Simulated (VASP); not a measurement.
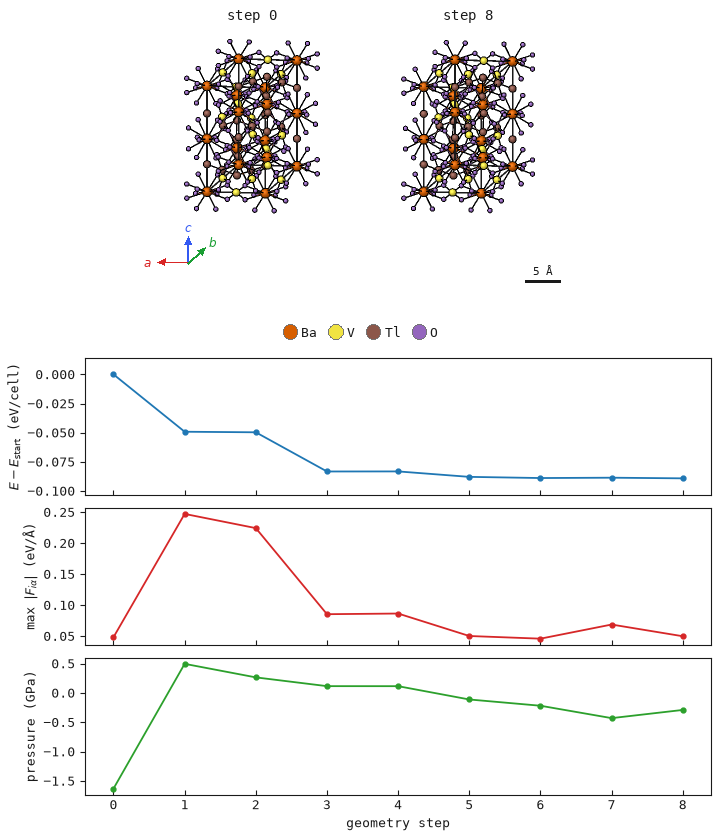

First and last geometry of a relaxation of solid Ba2Tl5V3O12 (a generated structure, set up in R-3m), with the history of the run. A ball-and-stick model of the conventional cell (3 times the calculation's cell), seen from a free direction. Lengths and directions refer to the drawn axes.

The run lets cell and atoms move.

Theory: Kohn-Sham DFT of a periodic cell, PBE with TS, VASP PAW PBE potentials, recommended (VASP).

Input file:
```
SYSTEM = Ba2Tl5V3O12
  ALGO = Normal
  EDIFF = 1E-7
  EDIFFG = -0.02
  ENCUT = 600
  GGA = PE
  IBRION = 2
  ISIF = 3
  ISMEAR = -1
  ISPIN = 2
  IVDW = 2
  KPAR = 4
  LASPH = .True.
  LCHARG = .False.
  LMAXMIX = 4
  LORBIT = 11
  LREAL = .False.
  LWAVE = .False.
  MAGMOM = 0 0 2 2 2 0 0 0 0 0 0 0 0 0 0 0 0 0 0 0 0 0
  NELM = 150
  NSW = 40
  PREC = Accurate
  SIGMA = 0.05
```

Launched with:
```bash
cat potpaw_PBE.64/Ba_sv/POTCAR potpaw_PBE.64/V_sv/POTCAR potpaw_PBE.64/Tl_d/POTCAR potpaw_PBE.64/O/POTCAR > POTCAR
mpirun -np 4 vasp_std > vasp.out
```

Question: Read the history and describe the run.

Answer: The run was cut off at its time limit before the relaxation converged, so the last structure is only a point on the way. The energy falls by 89.2 meV per cell of the calculation in 8 geometry steps. Largest force component: 0.048 eV/Å at the start, 0.05 eV/Å at the end. Pressure: −1.63 GPa at the start and −0.29 GPa at the end. The largest moves relative to the cell, 0.022 Å, are those of O atoms. By element the largest moves are O 0.022 Å, Tl 0.010 Å. V and Ba stay in place. The volume changes by −3.1 %, with a = b 8.474 → 8.366 Å (−1.3 %), c 18.385 → 18.275 Å (−0.6 %). Some distances before and after: Ba–O 3.218 → 3.169 Å, Ba–O 3.228 → 3.188 Å, Tl–Tl 2.983 → 2.946 Å, O–Tl 2.356 → 2.327 Å. The space group stays R-3m (No. 166).

The VASP run behind this (22 atoms in its input) was stopped at its time limit after 56 min of wall time on 4 MPI ranks of Intel Xeon 6975P-C (Granite Rapids). The host was shared with other jobs.
